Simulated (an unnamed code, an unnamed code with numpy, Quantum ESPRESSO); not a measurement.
# Quantum ESPRESSO and the unnamed code on the carriers of CsCuCl2 (invented, started as alpha-NaFeO2), part 4 of 4

How far can the band-edge numbers of CsCuCl2 (invented, started as alpha-NaFeO2) be trusted? Compute them twice, with different programs.

Quantum ESPRESSO 7.5 and the unnamed code; DFT PBE, scalar-relativistic, plane waves, GBRV ultrasoft pseudopotentials (the session's first sound run).

So far. Step 6 (Deformation potentials, Quantum ESPRESSO): One per cent more volume, by uniform scaling, moves the gap of 1.26 eV by -27 meV. Step 7 (Bands over the whole zone, the unnamed code): On this path the gap is indirect, 1.25 eV, with the valence top at T and the conduction bottom at Γ. The least direct gap is 1.30 eV.

### Step 8. Effective masses, the unnamed code

Level of this step: DFT PBE, scalar-relativistic, plane waves, PAW; PAW set soft_1 (unnamed code).

File input.yaml:

```yaml
crystal:
  lattice:
    - [2.0645965032, 1.1919953469, 7.234960367]
    - [-2.0645965032, 1.1919953469, 7.234960367]
    - [0.0, -2.3839906938, 7.234960367]
  atoms:
    - { symbol: Cs, position: [0.0, 0.0, 0.0] }
    - { symbol: Cu, position: [0.5, 0.5, 0.5] }
    - { symbol: Cl, position: [0.2237176863, 0.2237176863, 0.2237176863] }
    - { symbol: Cl, position: [0.7762823137, 0.7762823137, 0.7762823137] }
kpoints:
  mp_grid: { grid: [9, 9, 9] }
hamiltonian:
  xc: pbe
  pseudopotentials: { kind: paw, paw: { folder: soft_1 } }
scf:
  occupations: { method: gaussian, width: 0.01 }
  n_extra_bands: 10
output:
  eigenvalues: true
  eigenstates:
    kpoints:
      - [0.0, 0.0, 0.0]
      - [0.002628726, -0.002628726, 0.0]
      - [0.001517696, 0.001517696, -0.003035391]
      - [0.009211838, 0.009211838, 0.009211838]
      - [0.002931963, -0.000785617, -0.002146346]
      - [0.000785617, -0.002931963, 0.002146346]
      - [0.008372543, 0.004654963, 0.006513753]
      - [-0.004654963, -0.008372543, -0.006513753]
      [... 151 more points cut here ...]
checkpoint:
  read: start.run
  write: ck
  compress: false
  write_wavefunctions: false
  write_every: 100000
```

Run with:

```bash
> dft run input.yaml --threads 4 --pin off --max-ram 9216MiB --backend cpu --events-out ev --progress --plain --runs-dir out
```

Numbers of over 12 decimals in the logs are rounded to 6 here.

What it wrote:

```text
[...]
Crystal: 4 atoms, lattice volume = 106.831 Å³
Basis set: ecut = 420 eV, 2041 PW (Γ), FFT grids on a1−a3, a2−a3, a3
Bands: 31, of which v1, the nominal top of the filled ones, is band 21 counted from 1 (20 counted from 0)
Symmetry: 12 space group operations
[...]
k-points: 85 of 729
[...]
--- Band table (eV; the first three rows and the last of 85) ---
  k-point 0: bands = [... 17 lower, 5.7433, 5.8160, 6.4381, 6.4381, 7.7348, 9.3908, 10.4480, 11.2223, ... 6 higher]
  k-point 1: bands = [... 17 lower, 5.7793, 5.8464, 6.3978, 6.4214, 8.1345, 9.5880, 10.3381, 11.3505, ... 6 higher]
  k-point 2: bands = [... 17 lower, 5.8456, 5.8764, 6.2851, 6.3950, 8.8869, 9.6234, 10.4969, 11.8038, ... 6 higher]
  k-point 84: bands = [... 17 lower, 5.7805, 5.8434, 6.3803, 6.4445, 8.8187, 9.1150, 10.1708, 10.9327, ... 6 higher]
[key lines of the parts left out:]
SCF converged after 3 iterations
Free energy (F): -14458.886003 eV
Fermi energy:    7.107777 eV
```

Wall time 7.6 s (4 threads of Arm Neoverse V1, shared host); peak memory 0.54 GiB; 29 s of CPU time.

Numbers from this step:

```
gap                             : 1.253 eV
least direct gap at the extrema : 1.297 eV
```

Principal masses from central differences at 0.008 and 0.03 1/Å; none where several bands meet, where no mass tensor could be fitted or where the gap at the point is too small for a parabola. Band extrema:

```tsv
band	point	k1	k2	k3	valleys in the zone	degeneracy	E - E_VBM (eV)	direct gap there (eV)	m1 (m_e)	m2 (m_e)	m3 (m_e)	DOS mass of one valley (m_e)	conductivity mass (m_e)	non-parabolicity (1/eV)
conduction	Γ	0	0	0	1	1	1.253	1.297	0.335	0.335	0.41	0.358	0.357	-
valence	T	-0.5	-0.5	-0.5	1	2	0	2.297	-	-	-	-	-	-
valence	L	0	0	-0.5	3	1	-0.066	2.477	1.52	4.49	19.9	5.14	3.23	-
```

Cartesian directions of the cell. Directional masses, by row:

```tsv
band	point	branch from the edge	offset from the edge (eV)	m along 100 (m_e)	m along 010 (m_e)	m along 001 (m_e)	m along 110 (m_e)	m along 101 (m_e)	m along 011 (m_e)	m along 111 (m_e)
conduction	Γ	1	0	0.335	0.335	0.41	0.335	0.368	0.368	0.357
valence	T	1	0	3.68	3.68	6.73	3.69	5.67	3.17	6.67
valence	T	2	0	1.13	1.13	6.73	1.13	1.82	2.44	1.39
valence	L	1	0	1.53	9.42	6.01	2.6	2.43	4.58	2.76
```

The refined gap is 1.253 eV, within a few meV of the value on the ground-state mesh. Spin–orbit coupling is left out, and with these heavy atoms it can move the edges and change the masses.

### Step 9. Transport from the interpolated bands, the unnamed code

This step: DFT PBE, scalar-relativistic, plane waves, PAW; PAW set soft_1 (unnamed code with numpy post-processing).

Numbers from this step:

```
hole density-of-states mass at 300 K     : 9.74 m_e, all valleys
electron density-of-states mass at 300 K : 0.367 m_e, all valleys; rough where light
gap used                                 : 1.253 eV
```

Mean of the diagonal. Table of Seebeck coefficient by n-type doping:

```tsv
n-type doping (cm^-3)	300 K (μV/K)	600 K (μV/K)	900 K (μV/K)
1.0e17	-562	-652	-630
1.0e18	-364	-454	-505
3.0e18	-272	-360	-413
1.0e19	-178	-260	-311
3.0e19	-105	-174	-222
1.0e20	-51	-96.9	-134
3.0e20	-25.3	-50.7	-74.8
1.0e21	-11.9	-23.4	-35.2
```

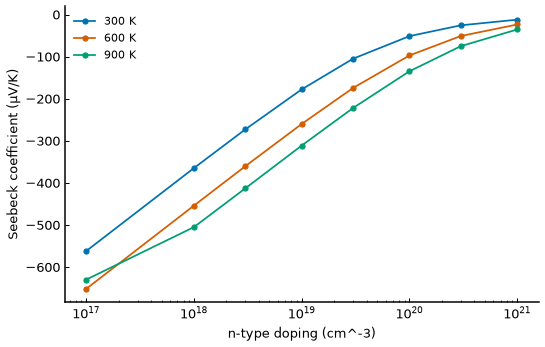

Seebeck coefficient, plotted against n-type doping.

Mean of the diagonal. Seebeck coefficient against p-type doping:

```tsv
p-type doping (cm^-3)	300 K (μV/K)	600 K (μV/K)	900 K (μV/K)
1.0e17	977	1044	-635
1.0e18	778	862	56.4
3.0e18	684	768	607
1.0e19	580	664	667
3.0e19	486	570	589
1.0e20	384	466	488
3.0e20	293	372	393
1.0e21	202	269	288
```

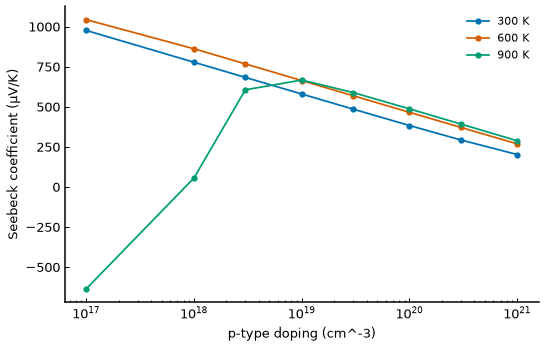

Seebeck coefficient against p-type doping.

The hot, lightly doped rows show conduction by both carriers. Its onset is set by the gap, which a semilocal level does not get right.

Settings: bands on 12×12×12 points, 1082 star functions (5 a point), sums on 88×88×88; no shift of the gap.

The thermal density-of-states mass of electrons, 0.37 mₑ, agrees with 0.36 mₑ from the curvature and the valley count.

### Step 10. Zone-centre phonons and dielectric response, the unnamed code

Polar scattering is set by the two dielectric constants and the longitudinal optical modes, which linear response at the zone centre gives.

This step: DFT PBE, scalar-relativistic, plane waves, PAW; PAW set soft_1 (unnamed code).

input.yaml, the sections that differ from step 8:

```yaml
scf:
  occupations: { method: fixed }
output:
  eigenvalues: true
phonons:
  method: dfpt
  dielectric: true
  rigid_motions: translations
# crystal, kpoints, hamiltonian: as in step 8
# checkpoint: removed
```

What it wrote:

```text
[...]
Crystal: 4 atoms, lattice volume = 106.831 Å³
Basis set: ecut = 420 eV, 2041 PW (Γ), exchange–correlation on 108×108×108 points (8 copies of the dense FFT grid, shifted against one another)
Bands: 26, of which v1, the nominal top of the filled ones, is band 21 counted from 1 (20 counted from 0)
Symmetry: 12 space group operations
k-points: 205 of 729 (irreducible under 2 space group operations, time reversal used)
[...]
SCF iter   1: F=—  HF=-14461.157023 eV  |F-HF|=—  |Δ(HF+E_count)|=         —  Δρ=6.39e-2  dr2=8.11e0  ethr=3.10e-3  ⟨swp⟩=4.5  Hψ=21289  notcnv=0  defer=559
[...]
SCF iter  14: F=-14458.885992 eV  HF=-14458.885992 eV  |F-HF|=4.00e-11  |Δ(HF+E_count)|=  9.35e-10  Δρ=1.54e-7  dr2=5.11e-11  ethr=1.00e-12  ⟨swp⟩=13.7  Hψ=40858  notcnv=0
SCF 1 converged in 14 iterations: F = -14458.885992 eV  dr2 = 5.11e-11
[...]
DFPT response loops at Γ: preconditioner auto → Resta (q_TF=auto, 2.335 Å⁻¹)  ε∞=6.9 (no band partly filled); β = 1.00, the filter's whole step (`scf.mixing.beta` (0.50) is not read by the response loops at its default; to damp them type it under 1.00, their step now; it binds the ground state too); Broyden in place of MSR1
── the response to a field inside a basis, on 10×10×10 k-points: an SCF that follows is theirs, and a resumed run solves both again ──
Bands: 22, of which v1, the nominal top of the filled ones, is band 21 counted from 1 (20 counted from 0)
k-points: 110 of 1000
[...]
Eigensolver: Dense (110 Hₖ)
SCF iter   1: F=—  HF=-14458.877235 eV  |F-HF|=—  |Δ(HF+E_count)|=         —  Δρ=2.22e-4  dr2=1.52e-5  ethr=1.00e-1
[...]
SCF iter   5: F=-14458.877236 eV  HF=-14458.877236 eV  |F-HF|=1.76e-8  |Δ(HF+E_count)|=   8.69e-7  Δρ=5.63e-6  dr2=1.22e-8  ethr=2.71e-10
SCF 1 converged in 5 iterations: F = -14458.877236 eV  dr2 = 1.22e-8
[...]
SCF converged after 14 iterations
Free energy (F): -14458.885992 eV
[...]
Internal energy: -14458.885992 eV  (E = F + TS)
E sigma→0 (E₀):  -14458.885992 eV
Fermi energy:    6.480663 eV
[...]
--- Band table (eV; the first three rows and the last of 205) ---
  k-point 0: bands = [... 17 lower, 5.7433, 5.8159, 6.4381, 6.4381, 7.7347, 9.3908, 10.4480, 11.2223, ... 1 higher]
  k-point 1: bands = [... 17 lower, 5.7793, 5.8464, 6.3978, 6.4214, 8.1345, 9.5880, 10.3380, 11.3505, ... 1 higher]
  k-point 2: bands = [... 17 lower, 5.8455, 5.8764, 6.2851, 6.3950, 8.8869, 9.6234, 10.4969, 11.8038, ... 1 higher]
  k-point 204: bands = [... 17 lower, 5.7805, 5.8433, 6.3803, 6.4444, 8.8187, 9.1150, 10.1708, 10.9327, ... 1 higher]
--- Phonons (Γ-DFPT): 6 representative perturbations + reference, on 205 of 729 k-points (Σ response iterations 22) ---
  k mesh reduced under 2 symmetry operations, with k and −k counted as one. Each operation leaves every solved perturbation unchanged. A smaller set is not considered because the run solves the response to a homogeneous field
  ASR residual: 5.344e-5 → 0.000e0 eV/Å²; symmetrization residual: 2.481e-6 eV/Å²
  ASR residual per site (eV/Å²): 4.99e-5 3.86e-5 5.34e-5 5.34e-5
  Γ frequencies (cm⁻¹): -75.80 -75.80 0.00 0.00 0.00 36.34 67.08 67.08 75.56 75.56 106.57 197.81
  ε∞ (high-frequency dielectric tensor):
        3.858821     0.000000     0.000000
        0.000000     3.858821     0.000000
        0.000000     0.000000     3.630348
  softest optical mode at Γ: -75.80 cm⁻¹; the repairs (sum rule, projections) moved no ω² at Γ by more than (0.80 cm⁻¹)²
  Born effective charges Z* (e; rows j = field, columns β = displacement):
    site 0:
         1.15174    0.00000    0.00000
         0.00000    1.15174    0.00000
         0.00000    0.00000    1.93430
    site 1:
         1.54993    0.00000    0.00000
         0.00000    1.54993    0.00000
         0.00000    0.00000    0.74275
    site 2:
        -1.35083   -0.00000   -0.00000
        -0.00000   -1.35083   -0.00000
        -0.00000   -0.00000   -1.33853
    site 3:
        -1.35083   -0.00000   -0.00000
        -0.00000   -1.35083   -0.00000
        -0.00000   -0.00000   -1.33853
  Z* charge neutrality: 1.127e-3 e pre-enforcement
  solved inside a basis spanned on kpoints, on 10×10×10 k-points, its susceptibility summed on 14×14×14: ε∞ is read to err by 8.6e-3, Z* by 2.0e-2 e (field_mesh: kpoints solves on kpoints); Z* is corrected for what the basis lacks
  optical modes at Γ without the LO–TO term, one row a degenerate level:
      ω (cm⁻¹)  modes    IR ((D/Å)²/amu)
        -75.80      2             4.3539
         36.34      1             1.0476
         67.08      2             0.0000
         75.56      2             2.6011
        106.57      1             2.1342
        197.81      1             0.0000
  optical modes at Γ + LO–TO along q̂ = [1.0000, 0.0000, 0.0000]:
      ω (cm⁻¹)  modes    IR ((D/Å)²/amu)
        -75.80      1             2.1770
        -19.75      1             0.3370
         36.34      1             1.0476
         67.08      2             0.0000
         75.56      1             1.3006
        106.57      1             2.1342
        135.45      1             3.1405
        197.81      1             0.0000
  optical modes at Γ + LO–TO along q̂ = [0.0000, 1.0000, 0.0000]:
      ω (cm⁻¹)  modes    IR ((D/Å)²/amu)
        -75.80      1             2.1770
        -19.75      1             0.3370
         36.34      1             1.0476
         67.08      2             0.0000
         75.56      1             1.3006
        106.57      1             2.1342
        135.45      1             3.1405
        197.81      1             0.0000
  optical modes at Γ + LO–TO along q̂ = [0.0000, 0.0000, 1.0000]:
      ω (cm⁻¹)  modes    IR ((D/Å)²/amu)
        -75.80      2             4.3539
         60.09      1             0.1405
         67.08      2             0.0000
         75.56      2             2.6011
        162.98      1             3.0412
        197.81      1             0.0000
```

Elapsed: 6.1 min, on 4 threads; peak memory 2.8 GiB; 24 min of CPU time.

The column dr2 measures how far the density is from self-consistency, as an energy; F and HF (Harris–Foulkes) agree once it is small.

Numbers from this step:

* VBM k: 0.4444, 0.4444, 0.4444
* CBM k: 0, 0, 0
* ε static absent: unstable_at_gamma
* point group: -3m

ε∞:

```
3.86 0.00 0.00
0.00 3.86 0.00
0.00 0.00 3.63
```

Born charge (rows field, columns displacement) (e), principal values of the symmetric part by kind of site:

```tsv
atom	atoms with these values	low	middle	high	mean
Cs1	1	1.15	1.15	1.93	1.41
Cu2	1	0.74	1.55	1.55	1.28
Cl3	2	-1.35	-1.35	-1.34	-1.35
```

In full for Cl3:

```
-1.35  0.00  0.00
 0.00 -1.35  0.00
 0.00  0.00 -1.34
```

Transverse modes. Lines of the infrared spectrum (strongest = 100):

```tsv
position (cm⁻¹)	label	IR intensity ((D/A)^2/amu), degenerate modes summed, relative
-76	Eu	100
36	A2u	24
67	Eg	0.0
76	Eu	60
107	A2u	49
198	A1g	0.0
```

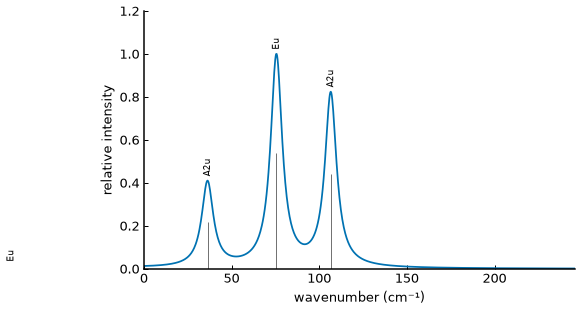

The infrared spectrum, broadened with Lorentzians of width 8 cm⁻¹; bars mark the lines.

### Step 11. Summary of results

| Quantity | Value |
| --- | --- |
| gap | 1.26 (Quantum ESPRESSO), 1.25 (unnamed code) eV |
| electron conductivity mass | 0.357 (Quantum ESPRESSO), 0.357 (unnamed code) mₑ |
| Seebeck, n-type 1e19 cm⁻³, 300 K | -178 (Quantum ESPRESSO), -178 (unnamed code) µV/K |
| Seebeck, p-type 1e19 cm⁻³, 300 K | 586 (Quantum ESPRESSO), 580 (unnamed code) µV/K |

What this shows: The gaps differ by 9 meV. Among the quantities of the table that exceed 0.2 in their units, and the masses, the largest relative difference is in the Seebeck, p-type 1e19 cm⁻³, 300 K (1.0 %), and the median over these 4 is 0.4 %. The programs use different potentials, which explains part of the differences. The runs shown took CPU time: 25 min in the unnamed code, on shared hosts. The structure was relaxed in Quantum ESPRESSO beforehand. The strained runs behind the potentials are not shown. Semilocal functionals usually give gaps that are too small, and light masses that are too light along with them. Spin–orbit coupling is left out, which can shift and split bands of the heavier elements. The structure was built on a prototype and is not known to exist; its stability against other structures was not tested. The strained cells run in the unnamed code gave a negative elastic constant or turned metallic, so no strain derivatives are taken from them. A zone-centre mode is imaginary: this structure is unstable and would distort. An elastic constant combination is negative: this structure is mechanically unstable. Below cubic symmetry pressure strains the axes unequally, so the pressure coefficient is built from the potentials along the axes and differs from −a/B.

[Launcher and loader lines and one remark on files are left out of these logs.]

[Logs are printed without paths, hosts, clocks, repeated set-up lines and the standing remarks that a program may print on its own settings, such as how far it seeks lower states.]

[Hosts, paths, dates, database ids (printed as entryN), source tags and the programs' standing remarks are cut or masked in the printed files.]
